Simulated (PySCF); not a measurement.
## Geometry relaxation of C3H5FSeSi

The run: geometry relaxation of C3H5FSeSi. Method and program: PBE0-D3(BJ)/def2-SVP geometry optimisation, gas phase (PySCF 2.14.0).

It belongs to a series of runs on one base structure; here: constitutional isomer.

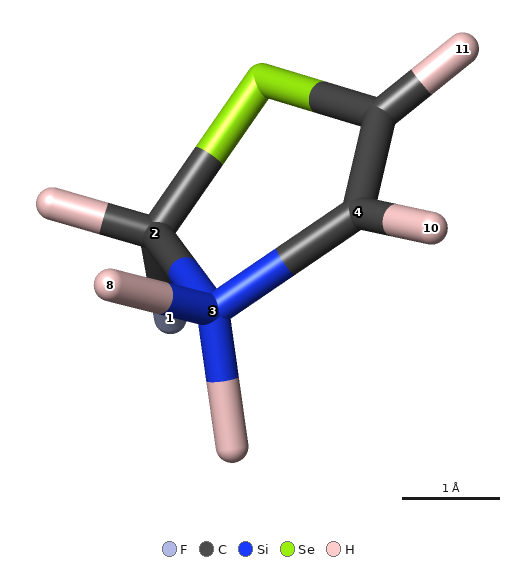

Figure 1. The input geometry (stick view, seen at a tilt; atoms are numbered from 1 in the order of the input). Bond lengths as drawn: C–C 1.35 Å, C–F 1.38 Å, C–H 1.09 to 1.11 Å, C–Se 1.88 to 1.97 Å, C–Si 1.82 to 1.95 Å and H–Si 1.44 to 1.49 Å.

Input
```
{"job": {"xc": "PBE0", "basis": "def2-SVP", "d3": "d3bj", "grid": 1, "shake": 0.01, "kind": "geom"}, "charge": 0, "multiplicity": 1}
F      1.441430    -1.150540    -1.599990
C      1.254850    -0.665100    -0.321840
Si     0.392620     1.081310    -0.342780
C     -1.219560     0.541090     0.316890
C     -1.364890    -0.734430     0.719860
Se     0.086730    -1.923980     0.642460
H      2.259400    -0.707680     0.144850
H      1.162680     1.956080     0.586570
H      0.414340     1.552770    -1.699330
H     -2.115130     1.186880     0.388130
H     -2.274350    -1.162230     1.149510
```

The first line tells a small driver script what to run in PySCF; the rest is the geometry in Å.

Machine: 1 CPU thread, shared host.

Command:
```bash
OMP_NUM_THREADS=1 python <driver script> task.json out
```

What the program printed
```
step   0  E = -2906.99824626  max force = 0.031830
step   1  E = -2907.00279611  max force = 0.006953
step   2  E = -2907.00312199  max force = 0.002533
step   3  E = -2907.00316250  max force = 0.001419
step   4  E = -2907.00320821  max force = 0.000274
step   5  E = -2907.00321803  max force = 0.000269
optimisation converged
```

Trajectory as extended XYZ (Å, eV, eV/Å), 6 frames, from step=0 to step=5
```
11
Properties=species:S:1:pos:R:3:forces:R:3 step=0 energy=-79103.45144
F     1.4414   -1.1505   -1.6000   -0.1594   0.1707  -0.2032
C     1.2549   -0.6651   -0.3218    0.3954  -0.3126  -0.2403
Si    0.3926    1.0813   -0.3428    0.8076  -1.1991   1.0273
C    -1.2196    0.5411    0.3169   -1.6368   0.3584   0.2310
C    -1.3649   -0.7344    0.7199    0.4616   0.2995  -0.0772
Se    0.0867   -1.9240    0.6425    0.3689  -0.1179   0.0823
H     2.2594   -0.7077    0.1449   -0.3171   0.1336   0.2309
H     1.1627    1.9561    0.5866   -0.0512   0.2130  -0.0330
H     0.4143    1.5528   -1.6993   -0.0326   0.5234  -0.9738
H    -2.1151    1.1869    0.3881    0.2940  -0.1412  -0.0190
H    -2.2744   -1.1622    1.1495   -0.1305   0.0720  -0.0250
11
Properties=species:S:1:pos:R:3:forces:R:3 step=1 energy=-79103.57525
F     1.1108   -1.3455   -1.6873   -0.0466  -0.0269  -0.0119
C     1.1876   -0.8232   -0.4216   -0.1406   0.0847   0.1742
Si    0.4835    0.9660   -0.3889   -0.1648   0.1515  -0.2465
C    -1.2110    0.6501    0.3140    0.3575  -0.0395   0.0785
C    -1.3227   -0.5543    0.8903   -0.1828  -0.2039   0.0054
Se    0.0803   -1.8398    0.8444    0.0367   0.0247  -0.0368
H     2.2219   -0.9230   -0.0628    0.0885   0.0151   0.0168
H     1.2823    1.8781    0.4860    0.0631  -0.0869   0.0328
H     0.4747    1.5186   -1.7782    0.0495  -0.0266   0.0464
H    -2.0337    1.3617    0.3701   -0.1505   0.0819  -0.0182
H    -2.2212   -0.8997    1.4216    0.0900   0.0259  -0.0408
11
Properties=species:S:1:pos:R:3:forces:R:3 step=2 energy=-79103.58411
F     1.0986   -1.3396   -1.6769   -0.0064  -0.0378  -0.0672
C     1.1814   -0.8086   -0.4147   -0.0181   0.0001   0.1303
Si    0.4790    0.9777   -0.3971   -0.0564   0.0102  -0.0541
C    -1.2010    0.6429    0.3246   -0.0724   0.0958   0.0814
C    -1.3318   -0.5697    0.8840    0.1084  -0.0090  -0.0650
Se    0.0863   -1.8355    0.8486    0.0359  -0.0489  -0.0060
H     2.2207   -0.9006   -0.0600    0.0079   0.0063  -0.0149
H     1.3046    1.8651    0.4783    0.0138  -0.0237   0.0199
H     0.4775    1.5232   -1.7862    0.0010  -0.0007   0.0241
H    -2.0323    1.3525    0.3803   -0.0187  -0.0141  -0.0347
H    -2.2305   -0.9183    1.4065    0.0048   0.0218  -0.0138
11
Properties=species:S:1:pos:R:3:forces:R:3 step=3 energy=-79103.58522
F     1.0934   -1.3389   -1.6731    0.0100  -0.0182  -0.0511
C     1.1787   -0.8046   -0.4106    0.0572  -0.0062   0.0336
Si    0.4709    0.9821   -0.3965    0.0196  -0.0155   0.0150
C    -1.2063    0.6493    0.3306    0.0123   0.0151   0.0057
C    -1.3198   -0.5729    0.8742   -0.0485   0.0020   0.0512
Se    0.0968   -1.8396    0.8499   -0.0257   0.0624  -0.0233
H     2.2211   -0.8908   -0.0608   -0.0140   0.0244  -0.0351
H     1.3106    1.8538    0.4818   -0.0017   0.0052   0.0083
H     0.4725    1.5283   -1.7833   -0.0001   0.0122  -0.0061
H    -2.0477    1.3499    0.3840    0.0394  -0.0730  -0.0176
H    -2.2176   -0.9274    1.3912   -0.0485  -0.0084   0.0194
11
Properties=species:S:1:pos:R:3:forces:R:3 step=4 energy=-79103.58646
F     1.0970   -1.3363   -1.6776    0.0032  -0.0048  -0.0111
C     1.1818   -0.8031   -0.4135    0.0017  -0.0010   0.0108
Si    0.4714    0.9821   -0.3944    0.0067  -0.0120   0.0016
C    -1.2059    0.6451    0.3316    0.0071   0.0106   0.0091
C    -1.3229   -0.5748    0.8788    0.0005  -0.0032   0.0102
Se    0.0981   -1.8373    0.8478   -0.0023   0.0119  -0.0028
H     2.2245   -0.8867   -0.0663   -0.0024   0.0082  -0.0117
H     1.3079    1.8552    0.4860   -0.0030  -0.0034   0.0064
H     0.4712    1.5318   -1.7801   -0.0018   0.0119  -0.0002
H    -2.0481    1.3421    0.3801   -0.0037  -0.0141  -0.0122
H    -2.2225   -0.9290    1.3951   -0.0060  -0.0041   0.0000
11
Properties=species:S:1:pos:R:3:forces:R:3 step=5 energy=-79103.58673
F     1.0982   -1.3322   -1.6809   -0.0011   0.0038   0.0099
C     1.1836   -0.7997   -0.4159   -0.0076  -0.0005  -0.0138
Si    0.4697    0.9838   -0.3917    0.0038  -0.0065  -0.0026
C    -1.2069    0.6414    0.3332   -0.0007  -0.0011   0.0044
C    -1.3215   -0.5790    0.8800    0.0037   0.0038  -0.0020
Se    0.1040   -1.8363    0.8467    0.0062  -0.0039   0.0052
H     2.2274   -0.8798   -0.0720    0.0030   0.0011  -0.0005
H     1.3049    1.8543    0.4925   -0.0030  -0.0033   0.0053
H     0.4678    1.5397   -1.7752   -0.0011   0.0092   0.0027
H    -2.0532    1.3333    0.3770   -0.0080   0.0017  -0.0053
H    -2.2214   -0.9364    1.3939    0.0049  -0.0042  -0.0033
```

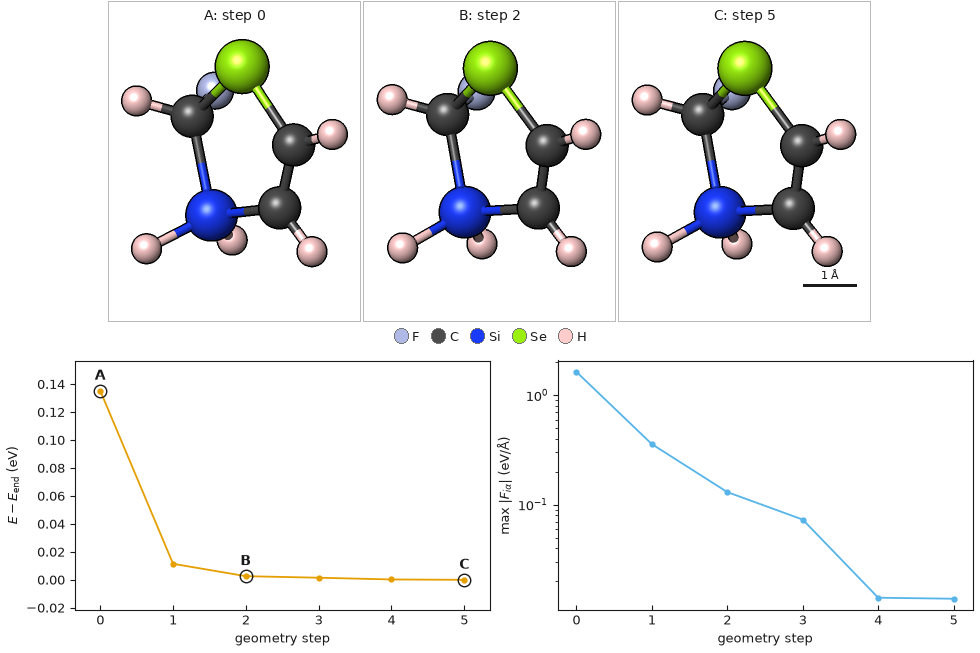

Figure 2. Frames of the relaxation (ball-and-stick view, seen at a tilt) above the curves, on which the letters mark them (steps are counted from 0).

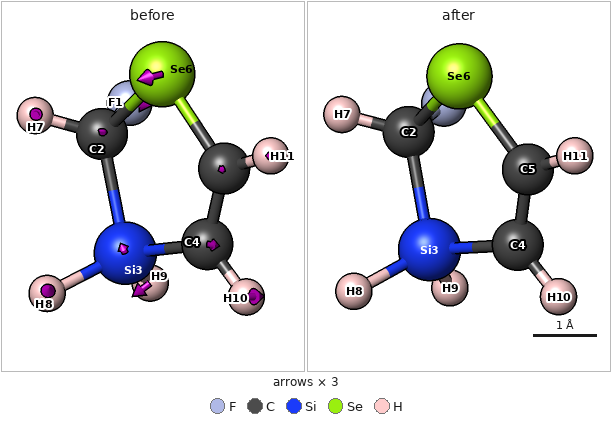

Figure 3. Before (left) and after (right) the relaxation, at one scale (ball-and-stick view, seen at a tilt). The pink arrows give the displacements, magnified 3 times. Se6 moves most after the best rigid fit: 0.17 Å. Largest moves by element: Se 0.17 Å, H 0.13 Å, F 0.13 Å, C 0.08 Å, Si 0.07 Å. Among the contacts that change: Si3–H9 1.436 → 1.491 Å, Si3–C4 1.824 → 1.858 Å, C2–Si3 1.948 → 1.921 Å, C5–Se6 1.878 → 1.901 Å. Among the angles that change: Si3–C4–C5 119.0° → 113.8°, F1–C2–H7 104.7° → 108.5°, H8–Si3–H9 112.9° → 109.4°. The energy falls by 0.135 eV in 5 geometry steps. Largest force component: 1.6 eV/Å at the start, 0.014 eV/Å at the end. (Atoms are counted from 1 in the order of the input.)

Results in brief

| quantity | value |
| --- | --- |
| outcome | converged |
| total energy | −2907.003218 hartree |
| dipole moment | 1.61 D |
| point group | C1 |
| wall time | 47 s |
| peak memory | 0.52 GiB |

Hardware: one thread of Arm Neoverse V2. The machine was shared with other jobs.
